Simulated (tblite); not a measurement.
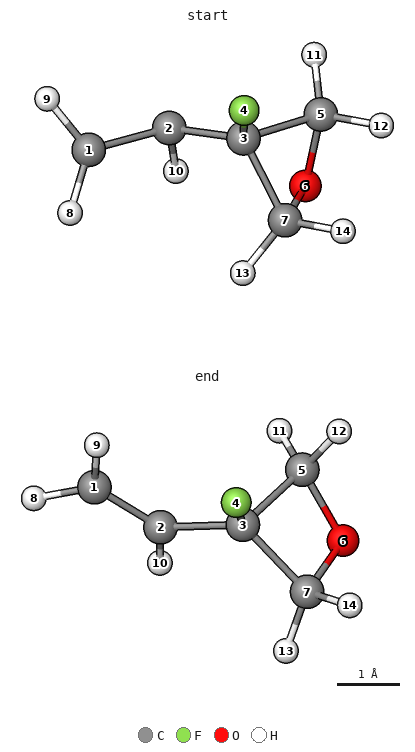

The structure of C5H7FO (charge +1, multiplicity 2) before (top) and after (bottom) a relaxation, at one scale.

The picture is a ball-and-stick view, seen at a tilt.

Level of theory: GFN2-xTB geometry optimisation, gas phase in tblite. 

What changed between the two?

The energy falls by 77.1 kcal/mol in 80 geometry steps. H8 moves most after the best rigid fit: 1.51 Å. Largest moves by element: H 1.51 Å, O 0.66 Å, C 0.65 Å, F 0.52 Å. Some distances before and after: C1–C2 1.498 → 1.330 Å, C2–H10 1.143 → 1.082 Å, C3–C5 1.531 → 1.579 Å, C2–C3 1.472 → 1.502 Å. Bond angles that change, for instance: C1–C2–H10 106.5° → 123.2°, C5–O6–C7 83.7° → 94.0°, H13–C7–H14 118.0° → 107.9°.

Time and hardware: the GFN2-xTB geometry optimisation behind this (14 atoms in its input) needed 0.44 s (wall time) on one thread of Arm Neoverse V1, with a peak memory of 0.17 GiB. The host was shared with other jobs.
